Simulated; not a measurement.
# How the Al(111) surface relaxes

A slab of four planes of Al, cut to show its Al(111) face. The atoms were relaxed with PBE. Deeper planes are drawn paler.

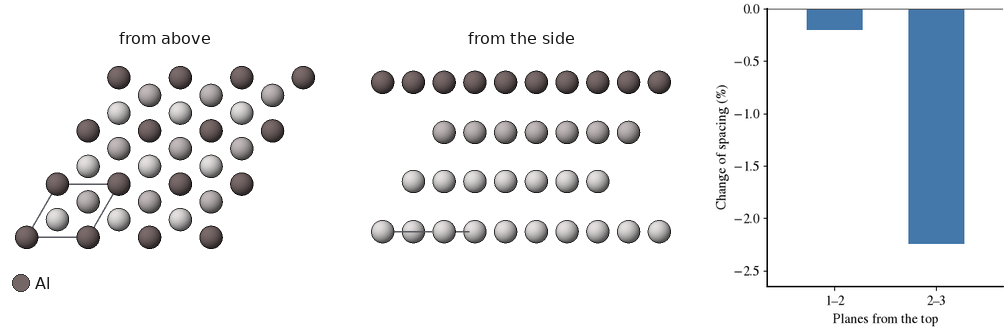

Before relaxing, all planes stood 2.338 Å apart, as in the crystal. The two lowest planes were held in place. The outermost spacing shrinks to 2.334 Å, by 0.2 %, and the one below it shrinks by 2.2 %. A surface atom has nine nearest neighbours, an atom inside the crystal twelve. On many metal surfaces this lack draws the outermost plane inward. The slab is thin and keeps the crystal's measured lattice constant in the plane, not the one that PBE would give, so the percentages describe this slab better than a thick crystal.

The run (relaxation of atoms, PBE, Al, 4 atoms, k-mesh 12×12×1, cutoff 420 eV) took 6 s on 2 threads of Arm Neoverse V1, shared host.
